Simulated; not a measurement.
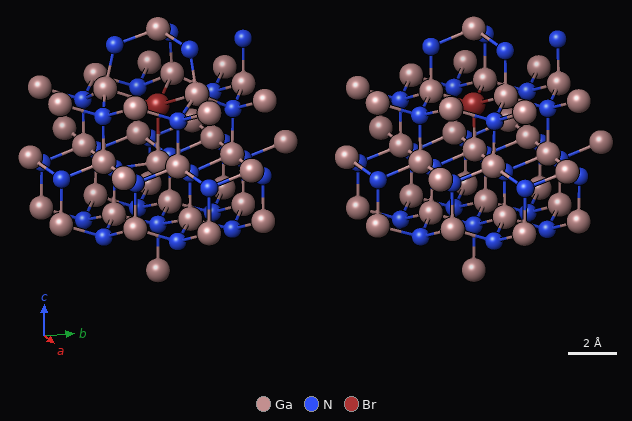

Two geometries of a defect cell of composition Ga96N95Br (cell charge +2), drawn at one scale. One is the start of a relaxation, the other its converged end. A ball-and-stick model of the atoms within 5.8 Å of the atom that moves most (axes of the cell of the calculation (origin shifted)), seen slightly off an axis.

Theory: DFT, PBEsol, PAW, plane waves. Set-up: plane-wave cutoff 420 eV; k-point mesh 1 × 1 × 1; mesh shifted by (0.25, 0.25, 0.25); no spin polarisation; atoms relaxed in a fixed cell; force threshold 0.03 eV/Å; at most 80 steps.

Question: Which one is relaxed?

Answer: The left one is the relaxed one. The energy falls by 11.629 eV per cell of the calculation in 6 geometry steps. Largest force component: 13 eV/Å at the start, 0.028 eV/Å at the end. The atom that moves furthest is a Ga atom (0.55 Å along −c). Largest moves by element: Ga 0.55 Å, N 0.11 Å, Br 0.04 Å. The cell stays as it was. Among the contacts that change: Br–Ga 1.952 → 2.457 Å, Br–Ga 1.953 → 2.435 Å, Br–Ga 1.980 → 2.430 Å, Ga–N 2.023 → 1.934 Å. Among the angles between lasting bonds that change: Ga–N–Ga 112.1° → 95.2°, N–Ga–Br 109.7° → 94.7°, N–Ga–Br 108.7° → 94.4°. The run took 16 s on 1 × NVIDIA GB200 with 8 threads of Arm Neoverse-V2, peak memory 2.8 GiB.

Limits of the set-up: the cell is charged, on a uniform background, and energies carry no finite-size correction.
